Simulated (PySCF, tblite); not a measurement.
# C4H5BrGe: vibronic structure

Aim: compute the vibronic structure of C4H5BrGe (`BrC1=[CH][GeH2][CH]=C1`).

Computed with tblite 0.8.0 and PySCF 2.14.0 and routines of our own; the level stands in each step. Atoms count from 0.

### Step 1. The starting structure

11 atoms, charge 0, multiplicity 1; geometry from: force field or distance geometry start.

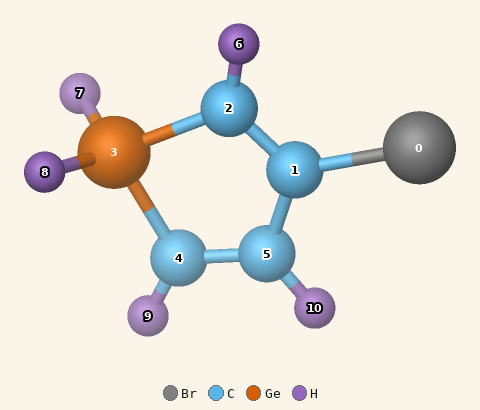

The starting geometry (bromine grey, carbon blue, germanium orange, hydrogen purple).

### Step 2. Geometry optimisation with GFN2-xTB

The job: settings as JSON, then the geometry in Å.

```
{"job": {"kind": "relax", "xc": "GFN2-xTB", "basis": "xTB"}, "charge": 0, "multiplicity": 1}
Br     3.190600    -0.080200     0.308800
C      1.278800    -0.030000     0.114300
C      0.558300    -1.144300     0.091800
Ge    -1.300900    -0.731200    -0.112600
C     -0.782700     1.090200    -0.105400
C      0.528800     1.225900     0.007900
H      0.959900    -2.136100     0.156700
H     -2.113300    -1.109100     1.160900
H     -1.859400    -1.201900    -1.471000
H     -1.467200     1.925700    -0.201500
H      1.012600     2.193600     0.024300
```

Command:

```sh
$ OMP_NUM_THREADS=1 python excited_run.py task.json out
```

This one command runs all jobs of the session in turn.

The log of the run:

```text
step      E/eV     max force
  0    -463.64028    1.539
  1    -463.69671    0.699
  2    -463.73250    0.540
  3    -463.76215    0.715
  4    -463.78618    0.740
  5    -463.81101    0.352
  6    -463.82193    0.232
  7    -463.82771    0.254
  8    -463.83212    0.265
  9    -463.83633    0.181
 10    -463.83929    0.156
 11    -463.84105    0.089
 12    -463.84191    0.074
 13    -463.84233    0.052
 14    -463.84259    0.042
 15    -463.84284    0.043
 16    -463.84303    0.038
 17    -463.84312    0.023
 18    -463.84314    0.017
 19    -463.84316    0.015
 20    -463.84317    0.009
```

Relaxation path:

```
step  energy from step 0 (eV)  largest force (eV/Å)
   0                   0.0000                1.5390
   1                  -0.0564                0.6986
   2                  -0.0922                0.5402
   3                  -0.1219                0.7152
   4                  -0.1459                0.7400
   5                  -0.1707                0.3517
   6                  -0.1816                0.2325
   7                  -0.1874                0.2537
   8                  -0.1918                0.2653
   9                  -0.1960                0.1809
  10                  -0.1990                0.1557
  11                  -0.2008                0.0890
  12                  -0.2016                0.0738
  13                  -0.2020                0.0520
  14                  -0.2023                0.0417
  15                  -0.2026                0.0432
  16                  -0.2027                0.0383
  17                  -0.2028                0.0232
  18                  -0.2029                0.0171
  19                  -0.2029                0.0152
  20                  -0.2029                0.0091
```

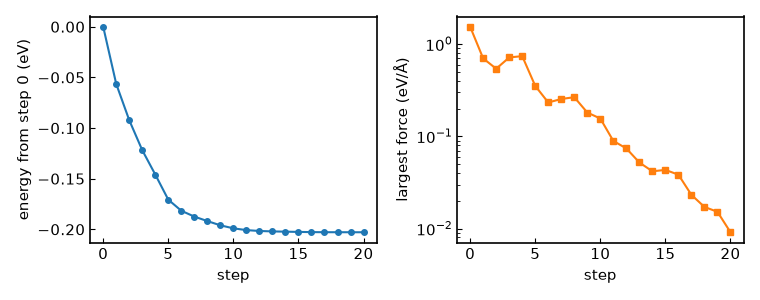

Energy and largest force along the relaxation.

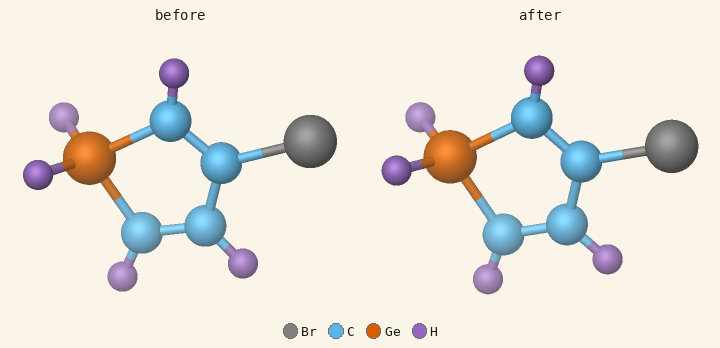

Before and after, at one scale.

Distances of close pairs at the start and the end, largest changes first:

```
  bond  before (Å)  after (Å)  change (Å)
Ge3–C4       1.894      1.953      +0.059
Ge3–H7       1.557      1.498      -0.059
Ge3–H8       1.542      1.498      -0.044
C2–Ge3       1.915      1.953      +0.037
Br0–C1       1.922      1.908      -0.014
 C4–C5       1.323      1.336      +0.012
 C4–H9       1.084      1.077      -0.008
 C1–C5       1.467      1.459      -0.008
```

The final coordinates are the input of the step that follows.

### Step 3. Harmonic vibrations with GFN2-xTB

The job: settings as JSON, then the geometry in Å.

```
{"job": {"kind": "ir", "xc": "GFN2-xTB", "basis": "xTB"}, "charge": 0, "multiplicity": 1}
Br     3.149341     0.040109     0.298257
C      1.251571    -0.048968     0.119058
C      0.570415    -1.195900     0.090024
Ge    -1.318277    -0.740973    -0.105407
C     -0.795231     1.140823    -0.115071
C      0.532569     1.215980     0.010184
H      1.043242    -2.158946     0.165884
H     -2.172247    -1.162916     1.050487
H     -1.939206    -1.241834    -1.373227
H     -1.413564     2.018004    -0.201445
H      1.096811     2.137291     0.035292
```

The log of the run:

```text
mode    cm-1     km/mol
  1     124.2      0.17
  2     211.2      1.36
  3     237.6      0.22
  4     243.9      0.97
  5     426.8     27.31
  6     432.2     21.10
  7     456.9     22.55
  8     567.1     88.04
  9     585.3      2.00
 10     606.8     17.91
 11     692.0     10.73
 12     758.8     76.04
 13     772.0      3.09
 14     790.7     99.97
 15     813.5    231.84
 16     907.9      0.23
 17     993.3      3.49
 18    1106.6      0.44
 19    1164.3     48.16
 20    1279.1     11.72
 21    1546.3     37.49
 22    1591.9     42.70
 23    1986.6    248.33
 24    2041.8    403.99
 25    3069.8     21.89
 26    3095.6     18.63
 27    3111.0     19.97
```

Which atoms move in the most intense modes:

```
cm⁻¹  km/mol                                atoms
 567    88.0                     H7 46 %, H8 46 %
 759    76.0           H9 39 %, H6 18 %, H10 16 %
 791   100.0   C1 28 %, C5 22 %, C2 14 %, C4 14 %
 814   231.8                     H8 47 %, H7 47 %
1164    48.2  H6 44 %, H10 20 %, C1 19 %, C2 14 %
1592    42.7   C5 37 %, C4 30 %, C1 17 %, C2 13 %
1987   248.3                     H8 50 %, H7 49 %
2042   404.0                     H7 50 %, H8 48 %
```

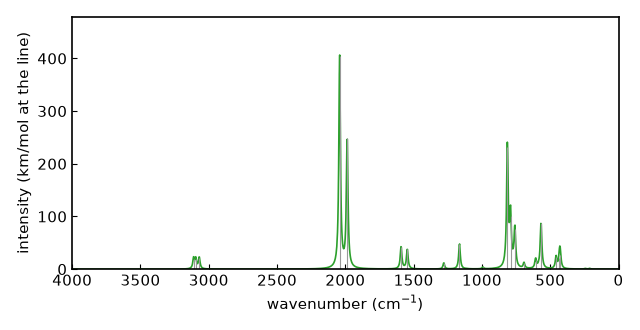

The infrared spectrum from these modes, unscaled. Lines are broadened to a width of 14 cm⁻¹ (Lorentzian).

### Step 4. Vibronic structure: TDA LC-wPBE/def2-SVP

Settings changed since step 3:

```diff
@@ -1,2 +1,2 @@
-{"job": {"kind": "ir", "xc": "GFN2-xTB", "basis": "xTB"}, "charge": 0, "multiplicity": 1}
+{"job": {"kind": "vib", "xc": "LC-wPBE", "basis": "def2-SVP", "tda": true}, "charge": 0, "multiplicity": 1}
 Br     3.149341     0.040109     0.298257
```

With the program's defaults for keys left out, this is: TDA LC-wPBE/def2-SVP vertical-gradient vibronic structure (displaced harmonic oscillators, Condon), gas phase.

The log of the run:

```text
final grid: 47832 points
cycle   1  E = -4805.0532371842  dE = -6.071e-01  |g| = 5.288e-01  |ddm| = 3.782e+00
cycle   2  E = -4805.0800018011  dE = -2.676e-02  |g| = 4.755e-01  |ddm| = 8.315e-01
cycle   3  E = -4805.1127111144  dE = -3.271e-02  |g| = 5.091e-02  |ddm| = 3.581e-01
cycle   4  E = -4805.1135492457  dE = -8.381e-04  |g| = 3.159e-02  |ddm| = 1.142e-01
cycle   5  E = -4805.1137941251  dE = -2.449e-04  |g| = 8.099e-03  |ddm| = 4.327e-02
cycle   6  E = -4805.1138188838  dE = -2.476e-05  |g| = 2.037e-03  |ddm| = 1.562e-02
cycle   7  E = -4805.1138219713  dE = -3.087e-06  |g| = 7.492e-04  |ddm| = 6.694e-03
cycle   8  E = -4805.1138222731  dE = -3.019e-07  |g| = 2.188e-04  |ddm| = 1.767e-03
cycle   9  E = -4805.1138223163  dE = -4.311e-08  |g| = 7.618e-05  |ddm| = 7.058e-04
cycle  10  E = -4805.1138223199  dE = -3.615e-09  |g| = 3.490e-05  |ddm| = 1.899e-04
cycle  11  E = -4805.1138223210  dE = -1.180e-09  |g| = 1.596e-05  |ddm| = 9.781e-05
cycle  12  E = -4805.1138223212  dE = -1.583e-10  |g| = 4.046e-06  |ddm| = 4.440e-05
converged SCF energy = -4805.1138223212

Singlet excitations (eV, f): 5.112 (0.0756)  5.938 (0.0001)  6.179 (0.0039)  6.635 (0.0082)  6.881 (0.2066)  6.903 (0.0018)

State S1  5.1124 eV  f = 0.07559  H->L 0.91
  relaxed dipole 0.310 D, largest gradient of the excitation energy 0.1271 Eh/bohr
  mode    cm-1        S   lambda/meV  Raman
   21   1546.3    2.3531     451.1   1.000
    6    432.2    1.0164      54.5   0.034
   17    993.3    0.3003      37.0   0.053
   15    813.5    0.2667      26.9   0.031
   11    692.0    0.2657      22.8   0.023
   10    606.8    0.2787      21.0   0.018
    4    243.9    0.6665      20.2   0.007
   23   1986.6    0.0454      11.2   0.032
   19   1164.3    0.0359       5.2   0.009
   22   1591.9    0.0263       5.2   0.012
   20   1279.1    0.0160       2.5   0.005
    2    211.2    0.0771       2.0   0.001
  reorganisation energy 0.6645 eV, total S 5.398, 0-0 4.4480 eV
  absorption maximum 5.074 eV, width 0.786 eV

State S5  6.8814 eV  f = 0.20664  H-2->L 0.88
  relaxed dipole 2.349 D, largest gradient of the excitation energy 0.0871 Eh/bohr
  mode    cm-1        S   lambda/meV  Raman
   21   1546.3    1.0914     209.2   1.000
   22   1591.9    0.1310      25.9   0.127
   15    813.5    0.2399      24.2   0.061
   17    993.3    0.1001      12.3   0.038
   19   1164.3    0.0707      10.2   0.037
    8    567.1    0.1409       9.9   0.017
   23   1986.6    0.0322       7.9   0.049
   14    790.7    0.0681       6.7   0.016
   20   1279.1    0.0169       2.7   0.011
   10    606.8    0.0282       2.1   0.004
   11    692.0    0.0206       1.8   0.004
    2    211.2    0.0492       1.3   0.001
  reorganisation energy 0.3163 eV, total S 2.014, 0-0 6.5651 eV
  absorption maximum 6.757 eV, width 0.416 eV

State T1  2.7313 eV  f = 0.00000  H->L 0.84
  relaxed dipole 1.295 D, largest gradient of the excitation energy 0.1517 Eh/bohr
  mode    cm-1        S   lambda/meV  Raman
   21   1546.3    3.6405     698.0   1.000
   17    993.3    0.3176      39.1   0.036
    6    432.2    0.5104      27.3   0.011
   11    692.0    0.2424      20.8   0.013
    4    243.9    0.5845      17.7   0.004
   10    606.8    0.1512      11.4   0.006
   22   1591.9    0.0491       9.7   0.014
   19   1164.3    0.0561       8.1   0.009
   20   1279.1    0.0355       5.6   0.007
   18   1106.6    0.0240       3.3   0.003
   15    813.5    0.0315       3.2   0.002
   23   1986.6    0.0100       2.5   0.005
  reorganisation energy 0.8505 eV, total S 5.694, 0-0 1.8808 eV
  absorption maximum 2.653 eV, width 0.887 eV
```

Wall time 50 s (1 thread of Intel Xeon Platinum 8559C, shared host).

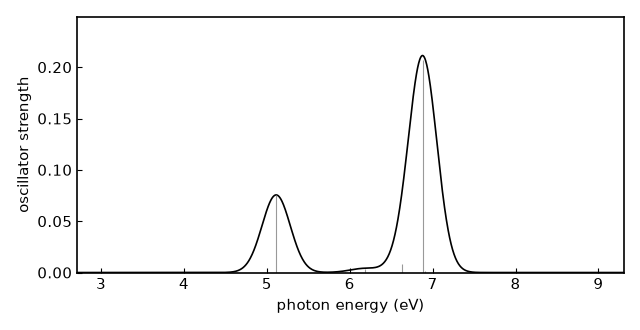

Absorption lines of the singlets. Lines are broadened to a width of 0.40 eV (Gaussian).

Orbitals, density, ELF and potential are computed afterwards from the orbital file.

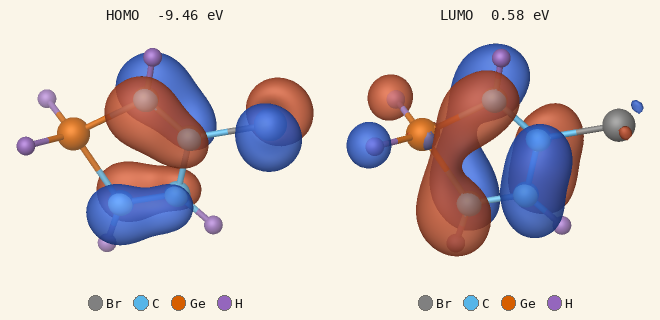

LC-wPBE/def2-SVP orbitals near the gap, drawn at the value that encloses 70 % of each; the two colours are the two signs.

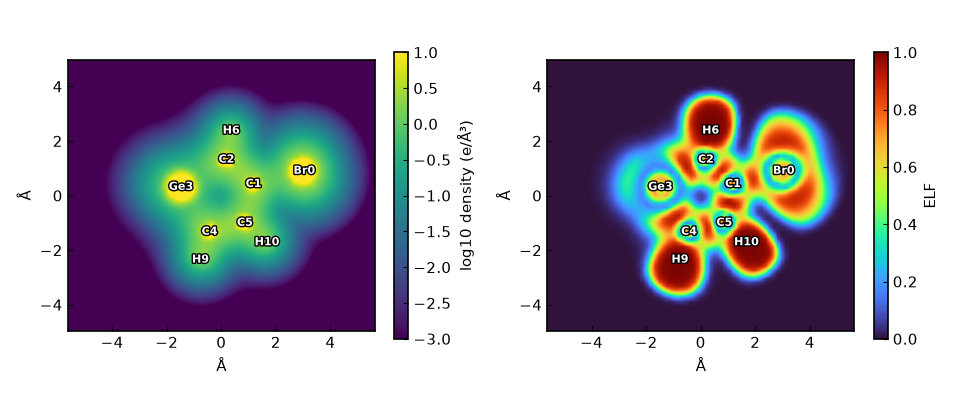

Density (left) and ELF (right) in a plane through or near 9 of the atoms.

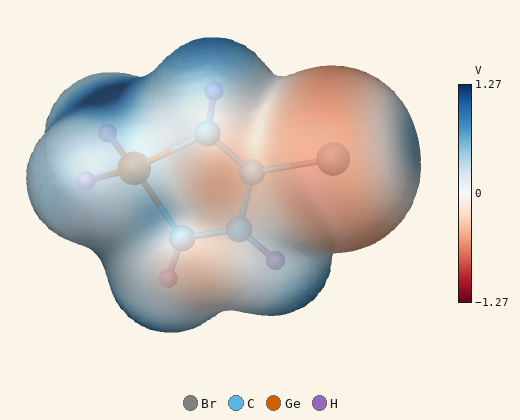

Electrostatic potential on the surface of density 0.002 e/bohr³; red is low, blue high. It runs from -0.60 V near Br0 to 1.27 V near Ge3.

### Step 5. Vibronic structure: B3LPY/def2-SVP

Settings changed since step 4:

```diff
@@ -1,2 +1,2 @@
-{"job": {"kind": "vib", "xc": "LC-wPBE", "basis": "def2-SVP", "tda": true}, "charge": 0, "multiplicity": 1}
+{"job": {"kind": "vib", "xc": "B3LPY", "basis": "def2-SVP", "tda": true, "temperature": 200, "fwhm_ev": 0.02, "grid": 3, "scf": {"max_cycle": 80}, "maxiter": 30}, "charge": 0, "multiplicity": 1}
 Br     3.149341     0.040109     0.298257
```

With the program's defaults for keys left out, this is: B3LPY/def2-SVP.

The log of the run:

```text
KeyError: "LibXCFunctional: name 'B3LPY' not found."
```

Wall time 0.16 s (1 thread of Intel Xeon Platinum 8559C, shared host).

Why it failed: No functional is called B3LPY: the name is misspelt. The remedy is to type the name correctly.

### Step 6. What came out

| quantity | value |
| --- | --- |
| strongest single infrared mode (GFN2-xTB) | 2042 cm⁻¹, 404 km/mol |
| zero-point energy (GFN2-xTB) | 42.3 kcal/mol |
| S1: vertical, reorganisation, 0-0, total S (step 4, TDA LC-wPBE/def2-SVP, modes from GFN2-xTB) | 5.11, 0.66, 4.45 eV; 5.4 |
| S5: vertical, reorganisation, 0-0, total S (step 4, TDA LC-wPBE/def2-SVP, modes from GFN2-xTB) | 6.88, 0.32, 6.57 eV; 2.0 |
| T1: vertical, reorganisation, 0-0, total S (step 4, TDA LC-wPBE/def2-SVP, modes from GFN2-xTB) | 2.73, 0.85, 1.88 eV; 5.7 |
| surface potential, least and greatest | -0.60 V and 1.27 V |
| runs | 1 failed, 0 ended on unsound input |

In words: All 27 modes are real, so the xTB geometry is a minimum. The strongest single mode, at 2042 cm⁻¹, moves mainly H7 and H8. Unscaled tight-binding wavenumbers are off by several per cent, some by more. Its intensities can rank the bands wrongly. Some states lie very close; unless symmetry makes them partners, their order is unsure. Steps that list no spin-orbit terms leave them out, which matters at and beside the heavy atoms. The vibronic model keeps the ground-state modes (from xTB) and shifts them along the gradient alone, so it can miss much of the relaxation that a full optimisation finds.
